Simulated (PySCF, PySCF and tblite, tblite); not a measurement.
# C₇H₇FO₂Si: telling isomers apart by computed NMR, part 3 of 4

PySCF and tblite. Atoms count from 0. Earlier steps stand in the parts before.

## 16. Single-point energy, isomer D, conformer 1: PBE0/def2-SVP in chloroform

The job: settings as JSON, then the geometry in Å.

```
{"job": {"xc": "PBE0", "basis": "def2-SVP", "solvent": "chloroform", "kind": "sp"}, "charge": 0, "multiplicity": 1}
C      3.020244     0.205051     0.003936
C      1.534152     0.109549    -0.025349
C      0.792075     0.293387    -1.130453
F      1.381125     0.582706    -2.304745
C     -0.679211     0.200692    -1.165414
O     -1.335876     0.369237    -2.174157
C     -1.339116    -0.114111     0.110869
Si    -3.228022    -0.203057    -0.072384
C     -0.616590    -0.300717     1.220096
C      0.853651    -0.209337     1.257748
O      1.483093    -0.384622     2.281679
H      3.320272     0.973696     0.715438
H      3.437747    -0.736482     0.359250
H      3.421237     0.437405    -0.978068
H     -3.742768    -0.520585     1.261198
H     -3.691824     1.106463    -0.517047
H     -3.531807    -1.269794    -1.019733
H     -1.087141    -0.533164     2.165480
```

Log:

```text
coarse grid: 16824 points
cycle   1  E = -809.1635920465  dE =  1.894e+00  |g| = 1.118e+00  |ddm| = 5.002e+00
cycle   2  E = -808.3200474415  dE =  8.435e-01  |g| = 2.343e+00  |ddm| = 4.619e+00
cycle   3  E = -809.4097770830  dE = -1.090e+00  |g| = 1.630e-01  |ddm| = 3.496e+00
cycle   4  E = -809.4141516034  dE = -4.375e-03  |g| = 1.011e-01  |ddm| = 2.769e-01
cycle   5  E = -809.4163478291  dE = -2.196e-03  |g| = 2.630e-02  |ddm| = 1.252e-01
cycle   6  E = -809.4165033353  dE = -1.555e-04  |g| = 7.972e-03  |ddm| = 3.569e-02
cycle   7  E = -809.4165156063  dE = -1.227e-05  |g| = 3.489e-03  |ddm| = 1.143e-02
cycle   8  E = -809.4165180539  dE = -2.448e-06  |g| = 1.037e-03  |ddm| = 4.783e-03
final grid: 162008 points
cycle   9  E = -809.5373074907  dE = -1.253e-05  |g| = 1.414e-02  |ddm| = 5.303e-02
cycle  10  E = -809.5371815027  dE =  1.260e-04  |g| = 2.885e-02  |ddm| = 4.575e-02
cycle  11  E = -809.5373487410  dE = -1.672e-04  |g| = 1.790e-03  |ddm| = 3.212e-02
cycle  12  E = -809.5373494671  dE = -7.261e-07  |g| = 2.039e-04  |ddm| = 1.822e-03
cycle  13  E = -809.5373494725  dE = -5.406e-09  |g| = 1.250e-04  |ddm| = 3.922e-04
cycle  14  E = -809.5373494750  dE = -2.461e-09  |g| = 4.563e-05  |ddm| = 1.613e-04
cycle  15  E = -809.5373494754  dE = -4.043e-10  |g| = 1.493e-05  |ddm| = 6.305e-05
converged SCF energy = -809.5373494754
```

It took 14 s on 1 thread of AMD EPYC 7B13, shared host; peak memory 0.87 GiB.

In short: HOMO -7.96 eV, LUMO -3.66 eV; dipole 1.33 D.

## 17. The ensemble, isomer D: properties at B97-2/pcSseg-1 in chloroform

The job: settings as JSON, then the geometry in Å.

```
{"job": {"study": "conf", "smiles": "CC1=C(F)C(=O)C([SiH3])=CC1=O", "search": {"seed": 6270, "n_embed": 45, "ff_keep": 10, "window": 2.5, "nmax": 2, "temps": [250, 298.15, 350], "t_ref": 298.15, "order": 0.001}, "level": {"nmr": {"xc": "B97-2", "basis": "pcSseg-1", "solvent": "chloroform"}, "sp": {"xc": "PBE0", "basis": "def2-SVP", "solvent": "chloroform"}}, "kind": "conf"}, "charge": 0, "multiplicity": 1}
C      3.020244     0.205051     0.003936
C      1.534152     0.109549    -0.025349
C      0.792075     0.293387    -1.130453
F      1.381125     0.582706    -2.304745
C     -0.679211     0.200692    -1.165414
O     -1.335876     0.369237    -2.174157
C     -1.339116    -0.114111     0.110869
Si    -3.228022    -0.203057    -0.072384
C     -0.616590    -0.300717     1.220096
C      0.853651    -0.209337     1.257748
O      1.483093    -0.384622     2.281679
H      3.320272     0.973696     0.715438
H      3.437747    -0.736482     0.359250
H      3.421237     0.437405    -0.978068
H     -3.742768    -0.520585     1.261198
H     -3.691824     1.106463    -0.517047
H     -3.531807    -1.269794    -1.019733
H     -1.087141    -0.533164     2.165480
```

Log:

```text
conformer  sym    E(xTB)   E(DFT)   G(298.15 K)  weight  dipole/D
    1     Cs      0.000    0.000    0.000   1.0000    1.330

mean shielding (ppm) by class
class atoms           250 K   298.15 K      350 K
  0 C  0            174.569    174.569    174.569
  1 C  1             52.849     52.849     52.849
  2 C  2             22.015     22.015     22.015
  3 F  3            295.995    295.995    295.995
  4 C  4             -1.019     -1.019     -1.019
  5 O  5           -324.758   -324.758   -324.758
  6 C  6             37.821     37.821     37.821
  7 Si 7            427.059    427.059    427.059
  8 C  8             38.841     38.841     38.841
  9 C  9             -4.849     -4.849     -4.849
 10 O  10          -354.859   -354.859   -354.859
 11 H  11,12,13      29.578     29.578     29.578
 12 H  14,15,16      27.625     27.625     27.625
 13 H  17            24.602     24.602     24.602
```

The search (ETKDG and KDG, MMFF94s, GFN2-xTB) embedded 45 structures, kept 1 distinct ones after the force field and 1 after xTB; 1 was carried on (window 2.5 kcal/mol at the search's own energies). Energies: PBE0/def2-SVP in chloroform with D3(BJ).

Conformer by conformer (298 K):

```csv
no.,group,mirror pair,ΔE xTB,ΔE DFT,ΔG,weight (%),μ (D),"A, B, C (GHz)"
1,Cs,no,0.00,0.00,0.00,100.0,1.33,"1.47, 0.76, 0.51"
```

Energies in kcal/mol. ΔG holds xTB vibrations and rotation, symmetry numbers and mirror pairs.

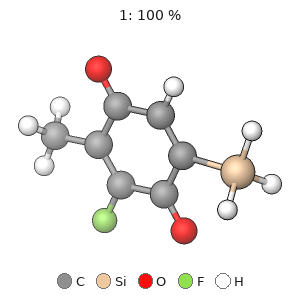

The one conformer.

Shifts against references run at the same level (¹H TMS 31.80, ¹³C TMS 186.8, ²⁹Si TMS 354.3 ppm of shielding), by class of atoms, at 298 K:

```csv
atoms,environment,average
C9,ketone carbonyl carbon,191.7
C4,ketone carbonyl carbon,187.9
C2,β carbon of a C=C–C=O unit bonded to F,164.8
C6,β carbon of a C=C–C=O unit,149.0
C8,β carbon of a C=C–C=O unit,148.0
C1,β carbon of a C=C–C=O unit,134.0
C0,allylic methyl carbon,12.3
H17,hydrogen on a β carbon of a C=C–C=O unit,7.20
"H14, H15, H16",hydrogen on a silicon bonded to C,4.18
"H11, H12, H13",hydrogen on an allylic methyl carbon,2.23
F3,vinylic fluorine,296.0 (σ)
O10,ketone oxygen,-354.9 (σ)
O5,ketone oxygen,-324.8 (σ)
Si7,"silicon bonded to C, 3 H",-72.8
```

Effective distances for nuclear Overhauser effects, ⟨r⁻⁶⟩^(−1/6) as a mean over all pairs of two classes, so longer than the nearest pair where a class holds remote atoms (Å): H14···H17 3.26.

## 18. GFN2-xTB relaxation, isomer E, conformer 1

The job: settings as JSON, then the geometry in Å.

```
{"job": {"xc": "GFN2-xTB", "basis": "xTB", "kind": "relax"}, "charge": 0, "multiplicity": 1}
C     -2.510000    -1.047700    -0.383300
C     -1.335800    -0.152500    -0.198100
C     -1.398100     1.171900    -0.146200
F     -2.590000     1.819200    -0.295200
C     -0.237700     2.048800     0.049200
O     -0.317600     3.270700     0.073900
C      1.068300     1.379500     0.190400
C      1.196000     0.044800     0.165700
Si     2.812700    -0.819500     0.350800
C     -0.013600    -0.823800    -0.028900
O      0.065300    -2.047200    -0.069500
H     -2.643300    -1.719300     0.475800
H     -3.452100    -0.472500    -0.477500
H     -2.396100    -1.652000    -1.289200
H      1.907100     2.056600     0.335500
H      2.819300    -1.674700     1.571500
H      3.153300    -1.582900    -0.868000
H      3.863600     0.207000     0.531300
```

Log:

```text
step      E/eV     max force
  0    -900.36129    1.868
  1    -900.44280    1.208
  2    -900.47289    0.470
  3    -900.48251    0.253
  4    -900.48954    0.191
  5    -900.49273    0.168
  6    -900.49612    0.142
  7    -900.49763    0.110
  8    -900.49918    0.099
  9    -900.50083    0.085
 10    -900.50257    0.096
 11    -900.50401    0.101
 12    -900.50569    0.101
 13    -900.50710    0.088
 14    -900.50814    0.088
 15    -900.50893    0.064
 16    -900.50977    0.062
 17    -900.51072    0.077
 18    -900.51168    0.088
 19    -900.51259    0.089
 20    -900.51347    0.085
 21    -900.51429    0.082
 22    -900.51508    0.079
 23    -900.51592    0.071
 24    -900.51688    0.062
 25    -900.51777    0.065
 26    -900.51840    0.050
 27    -900.51877    0.044
 28    -900.51907    0.039
 29    -900.51907    0.039
 30    -900.51920    0.028
 31    -900.51938    0.031
 32    -900.51942    0.028
 33    -900.51948    0.024
 34    -900.51955    0.014
 35    -900.51956    0.014
 36    -900.51960    0.011
 37    -900.51962    0.012
 38    -900.51963    0.008
 39    -900.51964    0.006
 40    -900.51965    0.006
 41    -900.51965    0.005
 42    -900.51965    0.005
 43    -900.51966    0.005
 44    -900.51966    0.005
 45    -900.51967    0.005
 46    -900.51967    0.004
```

The energy fell by 0.158 eV, and the atoms moved 0.09 Å (root mean square).

## 19. Shieldings, isomer E, conformer 1: B97-2/pcSseg-1 in chloroform

The job: settings as JSON, then the geometry in Å.

```
{"job": {"xc": "B97-2", "basis": "pcSseg-1", "solvent": "chloroform", "kind": "nmr", "pop": false}, "charge": 0, "multiplicity": 1}
C     -2.473226    -1.062191    -0.376967
C     -1.308898    -0.151341    -0.184773
C     -1.400423     1.188859    -0.148741
F     -2.592367     1.791511    -0.289572
C     -0.254211     2.109646     0.041042
O     -0.383758     3.315073     0.066891
C      1.047326     1.436689     0.194411
C      1.188817     0.107724     0.165647
Si     2.799508    -0.883525     0.349825
C      0.024955    -0.772072    -0.025002
O      0.184018    -1.978861    -0.046805
H     -2.547045    -1.742396     0.470850
H     -3.398369    -0.502721    -0.479726
H     -2.313791    -1.674376    -1.263974
H      1.894025     2.093980     0.334044
H      2.666219    -1.730624     1.530034
H      2.994863    -1.644943    -0.879126
H      3.863598     0.105885     0.530286
```

Log:

```text
coarse grid: 16824 points
cycle   1  E = -810.1378138151  dE =  1.924e+00  |g| = 1.160e+00  |ddm| = 4.367e+00
cycle   2  E = -809.1761673624  dE =  9.616e-01  |g| = 2.492e+00  |ddm| = 4.282e+00
cycle   3  E = -810.3883123787  dE = -1.212e+00  |g| = 1.902e-01  |ddm| = 3.356e+00
cycle   4  E = -810.3945086143  dE = -6.196e-03  |g| = 1.098e-01  |ddm| = 2.978e-01
cycle   5  E = -810.3969125538  dE = -2.404e-03  |g| = 3.043e-02  |ddm| = 1.240e-01
cycle   6  E = -810.3970959058  dE = -1.834e-04  |g| = 9.899e-03  |ddm| = 3.033e-02
cycle   7  E = -810.3971141959  dE = -1.829e-05  |g| = 3.338e-03  |ddm| = 9.682e-03
cycle   8  E = -810.3971162240  dE = -2.028e-06  |g| = 9.967e-04  |ddm| = 3.725e-03
final grid: 162008 points
cycle   9  E = -810.4783604039  dE = -7.516e-05  |g| = 1.019e-02  |ddm| = 6.433e-02
cycle  10  E = -810.4783252969  dE =  3.511e-05  |g| = 1.723e-02  |ddm| = 2.526e-02
cycle  11  E = -810.4783752814  dE = -4.998e-05  |g| = 2.476e-03  |ddm| = 1.817e-02
cycle  12  E = -810.4783764030  dE = -1.122e-06  |g| = 6.892e-04  |ddm| = 2.751e-03
cycle  13  E = -810.4783764752  dE = -7.227e-08  |g| = 1.192e-04  |ddm| = 6.510e-04
cycle  14  E = -810.4783764778  dE = -2.607e-09  |g| = 5.848e-05  |ddm| = 1.698e-04
cycle  15  E = -810.4783764785  dE = -6.680e-10  |g| = 2.117e-05  |ddm| = 6.378e-05
converged SCF energy = -810.4783764785

GIAO shielding tensors (ppm)
atom      isotropic    diamagn.    paramagn.     s11        s22        s33       span
  0 C      174.816     241.581     -66.765    161.908    179.805    182.737     20.829
  1 C       54.667     267.498    -212.831    -35.523     58.786    140.739    176.262
  2 C       21.422     250.673    -229.251    -67.896     53.166     78.996    146.892
  3 F      294.392     477.360    -182.968    229.299    249.068    404.809    175.510
  4 C        4.652     253.202    -248.550    -81.576    -10.466    105.996    187.572
  5 O     -332.775     399.129    -731.903  -1023.442   -367.884    393.002   1416.444
  6 C       40.508     254.600    -214.093    -72.664     60.495    133.693    206.357
  7 C       35.393     265.152    -229.759    -66.321     28.628    143.873    210.194
  8 Si     427.545     881.219    -453.673    401.790    427.543    453.303     51.513
  9 C      -10.040     248.908    -258.948    -85.251    -50.980    106.111    191.361
 10 O     -342.178     401.072    -743.249  -1010.031   -367.015    350.513   1360.544
 11 H       29.713      27.477       2.236     25.461     27.487     36.191     10.730
 12 H       29.253      28.415       0.838     23.895     29.442     34.422     10.528
 13 H       29.718      27.461       2.257     25.479     27.470     36.204     10.725
 14 H       24.600      31.895      -7.295     21.971     22.652     29.177      7.206
 15 H       27.499      29.075      -1.576     24.378     26.169     31.950      7.571
 16 H       27.499      29.075      -1.576     24.376     26.171     31.949      7.573
 17 H       27.970      28.845      -0.875     24.659     26.783     32.468      7.810
```

Run time: 38 s. Hardware: 1 thread of AMD EPYC 7B13, shared host; peak memory 1.2 GiB.

In short: HOMO -7.82 eV, LUMO -3.82 eV; dipole 1.74 D.

## 20. Single-point energy, isomer E, conformer 1: PBE0/def2-SVP in chloroform

Changed since step 19:

```diff
@@ -1,2 +1,2 @@
-{"job": {"xc": "B97-2", "basis": "pcSseg-1", "solvent": "chloroform", "kind": "nmr", "pop": false}, "charge": 0, "multiplicity": 1}
+{"job": {"xc": "PBE0", "basis": "def2-SVP", "solvent": "chloroform", "kind": "sp"}, "charge": 0, "multiplicity": 1}
 C     -2.473226    -1.062191    -0.376967
```

Log:

```text
coarse grid: 16824 points
cycle   1  E = -809.1629131070  dE =  1.896e+00  |g| = 1.117e+00  |ddm| = 5.020e+00
cycle   2  E = -808.3110618732  dE =  8.519e-01  |g| = 2.351e+00  |ddm| = 4.725e+00
cycle   3  E = -809.4091978990  dE = -1.098e+00  |g| = 1.605e-01  |ddm| = 3.577e+00
cycle   4  E = -809.4134949792  dE = -4.297e-03  |g| = 9.898e-02  |ddm| = 2.768e-01
cycle   5  E = -809.4155627849  dE = -2.068e-03  |g| = 2.578e-02  |ddm| = 1.234e-01
cycle   6  E = -809.4157026156  dE = -1.398e-04  |g| = 8.406e-03  |ddm| = 3.024e-02
cycle   7  E = -809.4157163869  dE = -1.377e-05  |g| = 2.846e-03  |ddm| = 9.654e-03
cycle   8  E = -809.4157179041  dE = -1.517e-06  |g| = 9.098e-04  |ddm| = 4.198e-03
final grid: 162008 points
cycle   9  E = -809.5374509714  dE = -7.357e-06  |g| = 1.471e-02  |ddm| = 5.340e-02
cycle  10  E = -809.5373139462  dE =  1.370e-04  |g| = 3.008e-02  |ddm| = 4.855e-02
cycle  11  E = -809.5374952759  dE = -1.813e-04  |g| = 1.749e-03  |ddm| = 3.429e-02
cycle  12  E = -809.5374959677  dE = -6.919e-07  |g| = 2.071e-04  |ddm| = 1.805e-03
cycle  13  E = -809.5374959739  dE = -6.112e-09  |g| = 1.149e-04  |ddm| = 3.472e-04
cycle  14  E = -809.5374959761  dE = -2.248e-09  |g| = 2.748e-05  |ddm| = 1.306e-04
cycle  15  E = -809.5374959763  dE = -1.749e-10  |g| = 1.007e-05  |ddm| = 4.641e-05
converged SCF energy = -809.5374959763
```

Run time: 14 s. Hardware: 1 thread of AMD EPYC 7B13, shared host; peak memory 0.85 GiB.

In short: HOMO -7.95 eV, LUMO -3.66 eV; dipole 1.52 D.

## 21. The ensemble, isomer E: properties at B97-2/pcSseg-1 in chloroform

The job: settings as JSON, then the geometry in Å.

```
{"job": {"study": "conf", "smiles": "CC1=C(F)C(=O)C=C([SiH3])C1=O", "search": {"seed": 6270, "n_embed": 45, "ff_keep": 10, "window": 2.5, "nmax": 2, "temps": [250, 298.15, 350], "t_ref": 298.15, "order": 0.001}, "level": {"nmr": {"xc": "B97-2", "basis": "pcSseg-1", "solvent": "chloroform"}, "sp": {"xc": "PBE0", "basis": "def2-SVP", "solvent": "chloroform"}}, "kind": "conf"}, "charge": 0, "multiplicity": 1}
C     -2.473226    -1.062191    -0.376967
C     -1.308898    -0.151341    -0.184773
C     -1.400423     1.188859    -0.148741
F     -2.592367     1.791511    -0.289572
C     -0.254211     2.109646     0.041042
O     -0.383758     3.315073     0.066891
C      1.047326     1.436689     0.194411
C      1.188817     0.107724     0.165647
Si     2.799508    -0.883525     0.349825
C      0.024955    -0.772072    -0.025002
O      0.184018    -1.978861    -0.046805
H     -2.547045    -1.742396     0.470850
H     -3.398369    -0.502721    -0.479726
H     -2.313791    -1.674376    -1.263974
H      1.894025     2.093980     0.334044
H      2.666219    -1.730624     1.530034
H      2.994863    -1.644943    -0.879126
H      3.863598     0.105885     0.530286
```

Log:

```text
conformer  sym    E(xTB)   E(DFT)   G(298.15 K)  weight  dipole/D
    1     Cs      0.000    0.000    0.000   1.0000    1.524

mean shielding (ppm) by class
class atoms           250 K   298.15 K      350 K
  0 C  0            174.816    174.816    174.816
  1 C  1             54.667     54.667     54.667
  2 C  2             21.422     21.422     21.422
  3 F  3            294.392    294.392    294.392
  4 C  4              4.652      4.652      4.652
  5 O  5           -332.775   -332.775   -332.775
  6 C  6             40.508     40.508     40.508
  7 C  7             35.393     35.393     35.393
  8 Si 8            427.545    427.545    427.545
  9 C  9             -10.04     -10.04     -10.04
 10 O  10          -342.178   -342.178   -342.178
 11 H  11,12,13      29.561     29.561     29.561
 12 H  14              24.6       24.6       24.6
 13 H  15,16,17      27.656     27.656     27.656
```

The search (ETKDG and KDG, MMFF94s, GFN2-xTB) embedded 45 structures, kept 1 distinct ones after the force field and 1 after xTB; 1 was carried on (window 2.5 kcal/mol at the search's own energies). Energies: PBE0/def2-SVP in chloroform with D3(BJ).

The conformers at 298 K:

```csv
no.,group,mirror pair,ΔE xTB,ΔE DFT,ΔG,weight (%),μ (D),"A, B, C (GHz)"
1,Cs,no,0.00,0.00,0.00,100.0,1.52,"1.48, 0.76, 0.51"
```

Energies in kcal/mol. ΔG holds xTB vibrations and rotation, symmetry numbers and mirror pairs.

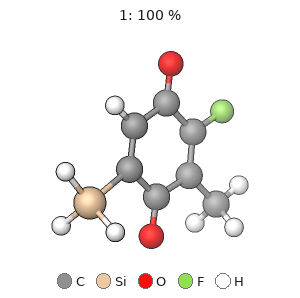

The one conformer.

Shifts against references run at the same level (¹H TMS 31.80, ¹³C TMS 186.8, ²⁹Si TMS 354.3 ppm of shielding), by class of atoms, at 298 K:

```csv
atoms,environment,average
C9,ketone carbonyl carbon,196.9
C4,ketone carbonyl carbon,182.2
C2,β carbon of a C=C–C=O unit bonded to F,165.4
C7,β carbon of a C=C–C=O unit,151.4
C6,β carbon of a C=C–C=O unit,146.3
C1,β carbon of a C=C–C=O unit,132.2
C0,allylic methyl carbon,12.0
H14,hydrogen on a β carbon of a C=C–C=O unit,7.20
"H15, H16, H17",hydrogen on a silicon bonded to C,4.15
"H11, H12, H13",hydrogen on an allylic methyl carbon,2.24
F3,vinylic fluorine,294.4 (σ)
O10,ketone oxygen,-342.2 (σ)
O5,ketone oxygen,-332.8 (σ)
Si8,"silicon bonded to C, 3 H",-73.3
```

Effective distances for nuclear Overhauser effects, ⟨r⁻⁶⟩^(−1/6) as a mean over all pairs of two classes, so longer than the nearest pair where a class holds remote atoms (Å): H14···H15 3.26.

## 22. Shieldings, isomer D, conformer 1: OLYP/def2-SVP

The job: settings as JSON, then the geometry in Å.

```
{"job": {"xc": "OLYP", "basis": "def2-SVP", "kind": "nmr", "pop": false}, "charge": 0, "multiplicity": 1}
C      3.020244     0.205051     0.003936
C      1.534152     0.109549    -0.025349
C      0.792075     0.293387    -1.130453
F      1.381125     0.582706    -2.304745
C     -0.679211     0.200692    -1.165414
O     -1.335876     0.369237    -2.174157
C     -1.339116    -0.114111     0.110869
Si    -3.228022    -0.203057    -0.072384
C     -0.616590    -0.300717     1.220096
C      0.853651    -0.209337     1.257748
O      1.483093    -0.384622     2.281679
H      3.320272     0.973696     0.715438
H      3.437747    -0.736482     0.359250
H      3.421237     0.437405    -0.978068
H     -3.742768    -0.520585     1.261198
H     -3.691824     1.106463    -0.517047
H     -3.531807    -1.269794    -1.019733
H     -1.087141    -0.533164     2.165480
```

Log:

```text
coarse grid: 16824 points
cycle   1  E = -809.6204825443  dE =  1.632e+00  |g| = 1.229e+00  |ddm| = 5.118e+00
cycle   2  E = -805.3171976882  dE =  4.303e+00  |g| = 3.902e+00  |ddm| = 6.656e+00
cycle   3  E = -809.5459715262  dE = -4.229e+00  |g| = 1.158e+00  |ddm| = 5.742e+00
cycle   4  E = -809.8861432195  dE = -3.402e-01  |g| = 3.849e-01  |ddm| = 1.630e+00
cycle   5  E = -809.8322085783  dE =  5.393e-02  |g| = 5.668e-01  |ddm| = 1.091e+00
cycle   6  E = -809.9273358503  dE = -9.513e-02  |g| = 6.009e-02  |ddm| = 6.699e-01
cycle   7  E = -809.9279759800  dE = -6.401e-04  |g| = 3.157e-02  |ddm| = 1.053e-01
cycle   8  E = -809.9281587951  dE = -1.828e-04  |g| = 1.453e-02  |ddm| = 4.323e-02
cycle   9  E = -809.9282088842  dE = -5.009e-05  |g| = 4.917e-03  |ddm| = 1.923e-02
cycle  10  E = -809.9282134858  dE = -4.602e-06  |g| = 1.902e-03  |ddm| = 5.576e-03
final grid: 162008 points
cycle  11  E = -810.0627526293  dE =  1.018e-04  |g| = 3.403e-02  |ddm| = 1.080e-01
cycle  12  E = -810.0608054273  dE =  1.947e-03  |g| = 1.018e-01  |ddm| = 1.479e-01
cycle  13  E = -810.0629639578  dE = -2.159e-03  |g| = 1.028e-02  |ddm| = 1.211e-01
cycle  14  E = -810.0629832164  dE = -1.926e-05  |g| = 3.299e-03  |ddm| = 1.284e-02
cycle  15  E = -810.0629858588  dE = -2.642e-06  |g| = 1.033e-03  |ddm| = 4.894e-03
cycle  16  E = -810.0629861239  dE = -2.652e-07  |g| = 2.869e-04  |ddm| = 1.494e-03
cycle  17  E = -810.0629861438  dE = -1.983e-08  |g| = 7.846e-05  |ddm| = 4.116e-04
cycle  18  E = -810.0629861450  dE = -1.272e-09  |g| = 3.818e-05  |ddm| = 1.144e-04
cycle  19  E = -810.0629861454  dE = -3.638e-10  |g| = 9.657e-06  |ddm| = 4.437e-05
converged SCF energy = -810.0629861454

GIAO shielding tensors (ppm)
atom      isotropic    diamagn.    paramagn.     s11        s22        s33       span
  0 C      179.898     242.810     -62.912    169.503    184.616    185.573     16.070
  1 C       71.117     267.422    -196.305    -14.848     76.734    151.464    166.312
  2 C       37.090     256.387    -219.297    -39.818     62.515     88.572    128.391
  3 F      283.390     471.843    -188.453    217.747    228.969    403.454    185.707
  4 C       13.322     259.900    -246.578    -56.837    -17.771    114.574    171.410
  5 O     -335.107     388.252    -723.358  -1063.732   -322.290    380.702   1444.435
  6 C       55.510     263.003    -207.494    -35.830     47.218    155.140    190.970
  7 Si     469.840     882.926    -413.086    434.776    473.048    501.696     66.920
  8 C       58.627     250.287    -191.660    -46.339     82.181    140.040    186.378
  9 C       10.300     255.310    -245.010    -54.039    -26.928    111.867    165.906
 10 O     -366.518     391.169    -757.687  -1144.087   -327.575    372.109   1516.196
 11 H       30.069      28.113       1.956     26.253     27.642     36.311     10.058
 12 H       30.062      28.123       1.939     26.230     27.657     36.299     10.069
 13 H       29.536      29.205       0.332     24.472     30.204     33.932      9.460
 14 H       28.058      29.503      -1.444     25.067     26.881     32.228      7.161
 15 H       27.481      29.452      -1.971     24.613     26.041     31.788      7.174
 16 H       27.481      29.452      -1.972     24.613     26.041     31.788      7.175
 17 H       25.202      35.309     -10.107     21.965     23.526     30.114      8.149
```

It took 50 s on 1 thread of AMD EPYC 7B13, shared host; peak memory 0.98 GiB.

Key values: HOMO -6.13 eV, LUMO -4.28 eV; dipole 0.80 D.

[end of part 3 of 4]
